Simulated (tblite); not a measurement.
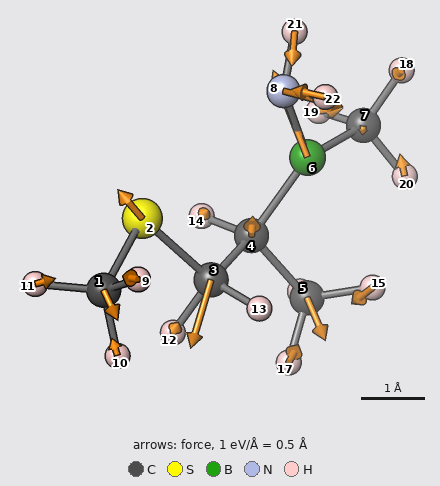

Starting geometry of C5H14BNS with the computed forces as orange arrows. Style: ball-and-stick. Shown from a free direction.

The calculation used tblite 0.8.0, GFN2-xTB geometry optimisation, gas phase. 

> Is this structure relaxed? If not, where do the atoms go?

It isn't relaxed: the largest force vector, on the B atom, is 3.02 eV/Å. The final displacements follow the starting forces only in part (cosine between the two patterns 0.32). Over 104 geometry steps the energy falls by 42.6 kcal/mol. The largest move after the best rigid fit is that of an H atom, 1.20 Å. By element the largest moves are H 1.20 Å, N 0.26 Å, B 0.23 Å, S 0.23 Å, C 0.19 Å. Some distances before and after: B–N 1.523 → 1.379 Å, C–C 1.479 → 1.530 Å, H–N 1.053 → 1.006 Å, C–S 1.784 → 1.830 Å. Among the angles between lasting bonds that change: B–N–H 107.0° → 123.6°, B–N–H 107.4° → 123.3°, C–S–C 105.5° → 98.6°. Among other motions, groups turn about C–S by about 45°, C–C by about 40°.

Timing: the GFN2-xTB geometry optimisation behind this (22 atoms in its input) took 1.3 s of wall time on one thread of Arm Neoverse N1, with a peak memory of 0.18 GiB. The host was shared with other jobs.
